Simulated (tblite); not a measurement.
## C₄H₈ClNSi₂: geometry relaxation

- system: C₄H₈ClNSi₂, SMILES N#C[C@@H]1[SiH2][SiH2][C@@H]1CCl
- method: GFN2-xTB geometry optimisation, gas phase (tblite 0.8.0)

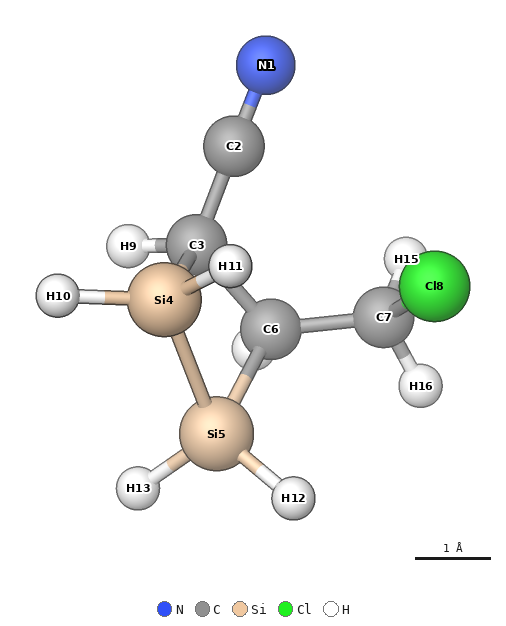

*The structure as given in the input (ball-and-stick view, seen at a tilt; atoms are numbered from 1 in the order of the input).*

Bond lengths as drawn: C–C 1.43 to 1.59 Å, C–Cl 1.78 Å, C–H 1.09 to 1.10 Å, C–N 1.17 Å, C–Si 1.93 to 1.94 Å, H–Si 1.48 to 1.49 Å and Si–Si 2.23 Å.

**The input**
```
{"job": {"xc": "GFN2-xTB", "basis": "xTB", "kind": "relax"}, "charge": 0, "multiplicity": 1}
N      3.117600     0.964200     0.192200
C      2.014700     0.858400    -0.197600
C      0.688500     0.688300    -0.698200
Si    -0.591700     1.781700     0.247300
Si    -1.809200    -0.028200    -0.226200
C     -0.016200    -0.719400    -0.462700
C      0.463600    -1.730600     0.579500
Cl     0.554600    -1.115100     2.246800
H      0.640900     0.973700    -1.762200
H     -0.953100     3.023700    -0.463700
H     -0.286100     1.973800     1.694000
H     -2.564000    -0.715100     0.850500
H     -2.522700     0.022500    -1.529300
H     -0.013200    -1.278000    -1.413100
H      1.462800    -2.079700     0.325900
H     -0.194100    -2.611300     0.605500
```

The first line tells a small driver script what to run in tblite; the rest is the geometry in Å.

Launched with:
```bash
OMP_NUM_THREADS=1 python <driver script> task.json out
```

**Log**
```
step      E/eV     max force
  0    -639.05990    3.262
  1    -638.93330   10.127
  2    -639.23151    0.635
  3    -639.26482    0.504
  4    -639.36851    0.446
  5    -639.38736    0.467
  6    -639.42588    0.399
  7    -639.44658    0.330
  8    -639.47216    0.337
  9    -639.48766    0.335
 10    -639.50146    0.356
 11    -639.51334    0.309
 12    -639.52545    0.237
 13    -639.53410    0.191
 14    -639.53938    0.175
 15    -639.54337    0.167
 16    -639.54821    0.179
 17    -639.55404    0.190
 18    -639.55934    0.188
 19    -639.56328    0.147
 20    -639.56648    0.167
 21    -639.56973    0.160
 22    -639.57370    0.200
 23    -639.57770    0.232
 24    -639.58054    0.165
 25    -639.58225    0.096
 26    -639.58362    0.088
 27    -639.58478    0.087
 28    -639.58572    0.089
 29    -639.58652    0.070
 30    -639.58721    0.063
 31    -639.58778    0.057
 32    -639.58820    0.042
 33    -639.58856    0.046
 34    -639.58891    0.043
 35    -639.58928    0.046
 36    -639.58958    0.045
 37    -639.58979    0.033
 38    -639.58995    0.035
 39    -639.59011    0.037
 40    -639.59027    0.049
 41    -639.59042    0.036
 42    -639.59056    0.034
 43    -639.59068    0.035
 44    -639.59081    0.027
 45    -639.59092    0.042
 46    -639.59103    0.026
 47    -639.59111    0.022
 48    -639.59118    0.022
 49    -639.59123    0.020
 50    -639.59127    0.015
 51    -639.59131    0.013
 52    -639.59133    0.010
 53    -639.59135    0.009
 54    -639.59136    0.008
 55    -639.59138    0.010
 56    -639.59139    0.008
 57    -639.59139    0.006
 58    -639.59140    0.006
 59    -639.59140    0.008
 60    -639.59141    0.006
 61    -639.59141    0.004
 62    -639.59142    0.005
 63    -639.59142    0.006
 64    -639.59143    0.007
 65    -639.59143    0.008
 66    -639.59143    0.018
 67    -639.59144    0.005
 68    -639.59144    0.007
 69    -639.59144    0.009
 70    -639.59145    0.005
 71    -639.59145    0.002
```

**Trajectory as extended XYZ (Å, eV, eV/Å), 12 frames, from step=0 to step=71**
```
16
Properties=species:S:1:pos:R:3:forces:R:3 step=0 energy=-639.05990
N     3.1176    0.9642    0.1922   -3.1060  -0.2060  -0.9750
C     2.0147    0.8584   -0.1976    2.8000  -0.2260   0.5680
C     0.6885    0.6883   -0.6982    0.3540  -0.4390   0.7260
Si   -0.5917    1.7817    0.2473    0.0110   1.5130   0.9040
Si   -1.8092   -0.0282   -0.2262   -1.1580  -0.9460   0.3170
C    -0.0162   -0.7194   -0.4627   -0.4270  -0.1020  -0.8240
C     0.4636   -1.7306    0.5795    0.2310   0.2540  -0.4710
Cl    0.5546   -1.1151    2.2468   -0.1380   0.2230  -0.0900
H     0.6409    0.9737   -1.7622    0.2030  -0.3420   0.3010
H    -0.9531    3.0237   -0.4637    0.3170  -0.0050   0.1850
H    -0.2861    1.9738    1.6940    0.0730   0.1220  -0.6170
H    -2.5640   -0.7151    0.8505    0.0980   0.0170  -0.4840
H    -2.5227    0.0225   -1.5293    0.0910  -0.2570   0.3300
H    -0.0132   -1.2780   -1.4131    0.4080   0.0000   0.1540
H     1.4628   -2.0797    0.3259    0.2530   0.0210   0.0660
H    -0.1941   -2.6113    0.6055   -0.0090   0.3730  -0.0900
16
Properties=species:S:1:pos:R:3:forces:R:3 step=6 energy=-639.42588
N     3.0699    0.9680    0.1787    0.2650  -0.1510   0.0120
C     2.0143    0.7449   -0.2064   -0.2070   0.1370   0.3130
C     0.6620    0.6459   -0.6190    0.0130  -0.0710  -0.2320
Si   -0.6224    1.8285    0.2829    0.2000   0.0650   0.1710
Si   -1.8536   -0.0507   -0.1848   -0.0260  -0.2930  -0.0120
C    -0.0543   -0.7309   -0.5151    0.0040   0.1160   0.1000
C     0.4837   -1.6888    0.5280   -0.0870  -0.0690   0.0360
Cl    0.5173   -1.0452    2.1862   -0.0810   0.3020  -0.0040
H     0.6706    0.9127   -1.6784   -0.0680   0.1430  -0.1610
H    -0.8813    3.0823   -0.4432    0.1780  -0.0560   0.1020
H    -0.2374    2.0420    1.6790    0.0310   0.1560  -0.1340
H    -2.6110   -0.7848    0.8216   -0.0460  -0.1250  -0.0770
H    -2.5376   -0.0465   -1.4844   -0.1120  -0.1140   0.0490
H     0.0629   -1.2865   -1.4513   -0.0700   0.0770  -0.0670
H     1.4976   -2.0407    0.3223    0.0140   0.1460  -0.0750
H    -0.1883   -2.5413    0.5725   -0.0080  -0.2600  -0.0220
16
Properties=species:S:1:pos:R:3:forces:R:3 step=12 energy=-639.52545
N     3.0787    0.8950    0.1851   -0.0650  -0.0810   0.1130
C     1.9917    0.7399   -0.1468    0.0030  -0.1090  -0.1630
C     0.6534    0.6438   -0.6189    0.0820   0.0090   0.0140
Si   -0.6065    1.8117    0.3096   -0.1640  -0.0890  -0.0670
Si   -1.8647   -0.1035   -0.1658   -0.0740   0.1970   0.0500
C    -0.0730   -0.7292   -0.5371    0.1990  -0.1130  -0.0600
C     0.4684   -1.6787    0.5069    0.0930   0.0550   0.1660
Cl    0.4573   -0.9134    2.1304   -0.0900  -0.0860  -0.1640
H     0.6818    0.9324   -1.6749    0.0190   0.0940  -0.0050
H    -0.7748    3.0883   -0.3979    0.0070  -0.0300  -0.0560
H    -0.1860    2.1407    1.6608    0.0600   0.0080   0.1430
H    -2.6515   -0.8824    0.7867    0.0690  -0.0760   0.0190
H    -2.5915   -0.1267   -1.4414   -0.0740   0.0040  -0.0350
H     0.0595   -1.2631   -1.4835   -0.1260   0.0100  -0.0640
H     1.5063   -1.9685    0.3108   -0.0670   0.0600   0.0540
H    -0.1567   -2.5773    0.5645    0.1280   0.1470   0.0540
16
Properties=species:S:1:pos:R:3:forces:R:3 step=19 energy=-639.56328
N     3.0621    0.8078    0.2433   -0.0760  -0.1050  -0.0090
C     1.9942    0.6907   -0.1605   -0.0450   0.0410  -0.0210
C     0.6571    0.6447   -0.6429   -0.0340   0.0620   0.0760
Si   -0.6031    1.8004    0.3335    0.0670  -0.0670  -0.1120
Si   -1.8744   -0.1035   -0.1625    0.0370   0.0130   0.0160
C    -0.0744   -0.7263   -0.5656   -0.0020   0.0160  -0.0340
C     0.4871   -1.6440    0.5019   -0.0580   0.0310  -0.0350
Cl    0.3837   -0.8607    2.1028    0.0140   0.0220  -0.0210
H     0.6792    0.9914   -1.6839    0.0110  -0.0820   0.0600
H    -0.7405    3.0637   -0.4122   -0.0500  -0.0360   0.0040
H    -0.1581    2.1618    1.6775   -0.0120  -0.0450  -0.0090
H    -2.6140   -0.9492    0.7779    0.0710   0.0160   0.0060
H    -2.6450   -0.1442   -1.4220    0.0360   0.0600   0.0740
H     0.0068   -1.2580   -1.5192    0.0790  -0.0310   0.0520
H     1.5367   -1.9089    0.3372   -0.0600   0.1220   0.0350
H    -0.1052   -2.5567    0.5834    0.0210  -0.0160  -0.0840
16
Properties=species:S:1:pos:R:3:forces:R:3 step=25 energy=-639.58225
N     3.0388    0.7113    0.2771    0.0430  -0.0270   0.0000
C     1.9796    0.6637   -0.1602    0.0500  -0.0120   0.0060
C     0.6506    0.6479   -0.6535    0.0000   0.0480  -0.0180
Si   -0.5891    1.7928    0.3298   -0.0760   0.0110   0.0060
Si   -1.8664   -0.0973   -0.1525   -0.0230  -0.0500  -0.0030
C    -0.0787   -0.7194   -0.5846   -0.0550   0.0250   0.0060
C     0.4828   -1.6114    0.4983    0.0100  -0.0250  -0.0520
Cl    0.3387   -0.8252    2.0884   -0.0710   0.0060   0.0640
H     0.6747    0.9994   -1.6880    0.0380  -0.0260  -0.0650
H    -0.7551    3.0386   -0.4304   -0.0330   0.0490   0.0020
H    -0.1520    2.1401    1.6770    0.0150   0.0150  -0.0010
H    -2.5536   -0.9804    0.7867   -0.0080  -0.0040   0.0430
H    -2.6642   -0.1160   -1.3885   -0.0070   0.0430  -0.0030
H     0.0157   -1.2671   -1.5271    0.0480   0.0120   0.0210
H     1.5443   -1.8211    0.3619    0.0590  -0.0260  -0.0280
H    -0.0737   -2.5467    0.5543    0.0090  -0.0390   0.0210
16
Properties=species:S:1:pos:R:3:forces:R:3 step=32 energy=-639.58820
N     3.0406    0.6744    0.2776    0.0050  -0.0080  -0.0140
C     1.9805    0.6568   -0.1601    0.0280   0.0100   0.0210
C     0.6512    0.6579   -0.6579    0.0010  -0.0390  -0.0150
Si   -0.6012    1.7964    0.3213   -0.0190   0.0120   0.0110
Si   -1.8686   -0.1072   -0.1482    0.0090   0.0260   0.0110
C    -0.0763   -0.7134   -0.5850   -0.0300  -0.0250   0.0080
C     0.4865   -1.6068    0.4970    0.0050  -0.0130   0.0050
Cl    0.3047   -0.8310    2.0917   -0.0030  -0.0200   0.0170
H     0.6896    0.9888   -1.7000    0.0030   0.0270  -0.0030
H    -0.7792    3.0488   -0.4290   -0.0180   0.0050   0.0110
H    -0.1490    2.1392    1.6673   -0.0010   0.0160  -0.0370
H    -2.5432   -0.9873    0.8066    0.0010   0.0200  -0.0310
H    -2.6732   -0.0900   -1.3810    0.0010  -0.0120   0.0260
H     0.0339   -1.2623   -1.5242   -0.0090   0.0050  -0.0240
H     1.5521   -1.8038    0.3634    0.0210   0.0050   0.0340
H    -0.0559   -2.5514    0.5489    0.0050  -0.0090  -0.0210
16
Properties=species:S:1:pos:R:3:forces:R:3 step=38 energy=-639.58995
N     3.0451    0.6604    0.2726   -0.0040   0.0050  -0.0010
C     1.9820    0.6534   -0.1582    0.0150  -0.0030  -0.0030
C     0.6528    0.6571   -0.6585    0.0070   0.0000   0.0010
Si   -0.6044    1.7993    0.3138    0.0130   0.0240   0.0220
Si   -1.8661   -0.1044   -0.1446    0.0060  -0.0060   0.0000
C    -0.0752   -0.7154   -0.5852    0.0130   0.0090   0.0150
C     0.4900   -1.6098    0.4968   -0.0060   0.0040   0.0140
Cl    0.2889   -0.8452    2.0977   -0.0080  -0.0170  -0.0230
H     0.6966    0.9919   -1.6995   -0.0060  -0.0040   0.0030
H    -0.7971    3.0562   -0.4246   -0.0060  -0.0070  -0.0180
H    -0.1460    2.1496    1.6541    0.0090   0.0100   0.0060
H    -2.5437   -0.9838    0.8049   -0.0120  -0.0050   0.0100
H    -2.6782   -0.0860   -1.3702   -0.0070  -0.0100  -0.0160
H     0.0327   -1.2591   -1.5284   -0.0080  -0.0060   0.0150
H     1.5601   -1.7962    0.3779   -0.0190   0.0110  -0.0030
H    -0.0452   -2.5591    0.5399    0.0130  -0.0030  -0.0220
16
Properties=species:S:1:pos:R:3:forces:R:3 step=45 energy=-639.59092
N     3.0503    0.6545    0.2705    0.0150   0.0110   0.0010
C     1.9872    0.6524   -0.1599   -0.0380  -0.0170  -0.0030
C     0.6559    0.6574   -0.6560   -0.0040   0.0230   0.0080
Si   -0.6006    1.8045    0.3157   -0.0030  -0.0060   0.0000
Si   -1.8657   -0.1020   -0.1411    0.0000   0.0100   0.0080
C    -0.0756   -0.7133   -0.5810    0.0240   0.0100  -0.0100
C     0.4901   -1.6108    0.4967    0.0020  -0.0020   0.0020
Cl    0.2706   -0.8613    2.1001   -0.0100  -0.0110   0.0070
H     0.6970    0.9922   -1.6973   -0.0050  -0.0070   0.0020
H    -0.8098    3.0544   -0.4329    0.0110  -0.0220   0.0000
H    -0.1363    2.1647    1.6522    0.0040   0.0020  -0.0100
H    -2.5484   -0.9814    0.8058   -0.0010   0.0030   0.0080
H    -2.6795   -0.0910   -1.3675    0.0110   0.0000  -0.0020
H     0.0287   -1.2588   -1.5229   -0.0020   0.0030  -0.0150
H     1.5623   -1.7860    0.3839    0.0040   0.0110  -0.0060
H    -0.0338   -2.5666    0.5220   -0.0080  -0.0080   0.0100
16
Properties=species:S:1:pos:R:3:forces:R:3 step=51 energy=-639.59131
N     3.0513    0.6561    0.2676   -0.0040   0.0030   0.0020
C     1.9865    0.6515   -0.1589    0.0000   0.0070  -0.0050
C     0.6552    0.6589   -0.6539   -0.0010  -0.0050   0.0020
Si   -0.6004    1.8044    0.3182    0.0000  -0.0090  -0.0100
Si   -1.8650   -0.1010   -0.1376   -0.0080  -0.0070  -0.0010
C    -0.0752   -0.7120   -0.5800   -0.0050  -0.0050  -0.0050
C     0.4901   -1.6118    0.4961   -0.0010  -0.0030  -0.0060
Cl    0.2591   -0.8732    2.1029    0.0000   0.0050   0.0050
H     0.6957    0.9918   -1.6958    0.0000   0.0040   0.0060
H    -0.8109    3.0473   -0.4385    0.0030   0.0080  -0.0070
H    -0.1299    2.1724    1.6493    0.0050   0.0000   0.0100
H    -2.5509   -0.9779    0.8091    0.0000   0.0020   0.0060
H    -2.6744   -0.0930   -1.3671    0.0060   0.0060   0.0020
H     0.0276   -1.2552   -1.5238    0.0000   0.0010  -0.0010
H     1.5636   -1.7792    0.3847    0.0020  -0.0010   0.0070
H    -0.0299   -2.5700    0.5165    0.0030  -0.0050  -0.0050
16
Properties=species:S:1:pos:R:3:forces:R:3 step=58 energy=-639.59140
N     3.0505    0.6588    0.2676   -0.0010   0.0030   0.0020
C     1.9859    0.6527   -0.1592   -0.0010   0.0000   0.0010
C     0.6544    0.6582   -0.6535    0.0010  -0.0010  -0.0010
Si   -0.6007    1.8041    0.3179   -0.0010  -0.0040  -0.0030
Si   -1.8654   -0.1020   -0.1364    0.0010  -0.0010  -0.0010
C    -0.0756   -0.7131   -0.5803   -0.0020   0.0010   0.0010
C     0.4900   -1.6131    0.4956    0.0010   0.0010  -0.0040
Cl    0.2564   -0.8756    2.1031   -0.0030  -0.0010  -0.0030
H     0.6947    0.9929   -1.6946   -0.0020  -0.0020  -0.0020
H    -0.8093    3.0464   -0.4412    0.0020   0.0010   0.0010
H    -0.1280    2.1729    1.6486    0.0000   0.0000   0.0020
H    -2.5518   -0.9763    0.8127    0.0010   0.0040  -0.0040
H    -2.6721   -0.0908   -1.3677    0.0000   0.0010   0.0060
H     0.0273   -1.2550   -1.5249   -0.0010  -0.0010   0.0060
H     1.5641   -1.7785    0.3869    0.0010  -0.0010   0.0000
H    -0.0280   -2.5726    0.5140    0.0030   0.0010   0.0000
16
Properties=species:S:1:pos:R:3:forces:R:3 step=64 energy=-639.59143
N     3.0495    0.6614    0.2689   -0.0030   0.0010   0.0000
C     1.9853    0.6533   -0.1591    0.0050   0.0010   0.0020
C     0.6543    0.6576   -0.6539   -0.0010  -0.0010  -0.0020
Si   -0.6006    1.8038    0.3174    0.0020   0.0060   0.0040
Si   -1.8651   -0.1021   -0.1362    0.0030   0.0020   0.0020
C    -0.0755   -0.7136   -0.5802   -0.0030  -0.0020   0.0010
C     0.4906   -1.6136    0.4952   -0.0010   0.0000   0.0020
Cl    0.2542   -0.8765    2.1024    0.0010  -0.0020   0.0010
H     0.6937    0.9921   -1.6952    0.0020  -0.0020  -0.0030
H    -0.8074    3.0467   -0.4417    0.0010  -0.0020   0.0020
H    -0.1277    2.1722    1.6484   -0.0020  -0.0020  -0.0040
H    -2.5519   -0.9749    0.8132   -0.0020  -0.0030   0.0020
H    -2.6723   -0.0892   -1.3664   -0.0040   0.0000  -0.0030
H     0.0267   -1.2561   -1.5243    0.0010   0.0000  -0.0030
H     1.5650   -1.7783    0.3871   -0.0010   0.0030   0.0000
H    -0.0264   -2.5737    0.5129    0.0010   0.0000   0.0000
16
Properties=species:S:1:pos:R:3:forces:R:3 step=71 energy=-639.59145
N     3.0484    0.6644    0.2707    0.0000   0.0000   0.0000
C     1.9850    0.6540   -0.1591   -0.0020   0.0000   0.0000
C     0.6543    0.6568   -0.6551    0.0000   0.0000   0.0010
Si   -0.5996    1.8040    0.3168   -0.0010  -0.0010  -0.0010
Si   -1.8652   -0.1016   -0.1356    0.0000  -0.0010  -0.0010
C    -0.0760   -0.7142   -0.5804    0.0010   0.0000   0.0010
C     0.4907   -1.6139    0.4950    0.0000   0.0000   0.0010
Cl    0.2525   -0.8788    2.1028    0.0000   0.0010   0.0010
H     0.6940    0.9901   -1.6968    0.0020   0.0000   0.0010
H    -0.8053    3.0473   -0.4414    0.0010   0.0010   0.0000
H    -0.1273    2.1717    1.6480    0.0010  -0.0010  -0.0010
H    -2.5527   -0.9745    0.8136    0.0010   0.0000   0.0000
H    -2.6738   -0.0882   -1.3653    0.0000  -0.0010   0.0000
H     0.0261   -1.2569   -1.5246   -0.0020   0.0000   0.0010
H     1.5655   -1.7763    0.3877    0.0000   0.0010  -0.0010
H    -0.0243   -2.5750    0.5121    0.0000   0.0000  -0.0010
```

**Results in brief**

| quantity | value |
| --- | --- |
| outcome | converged |
| total energy | −639.5914 eV |
| hardware | 1 CPU thread, shared host |
| wall time | 0.56 s |
| peak memory | 0.18 GiB |

Hardware: one thread of Intel Xeon 6975P-C. The machine was shared with other jobs.
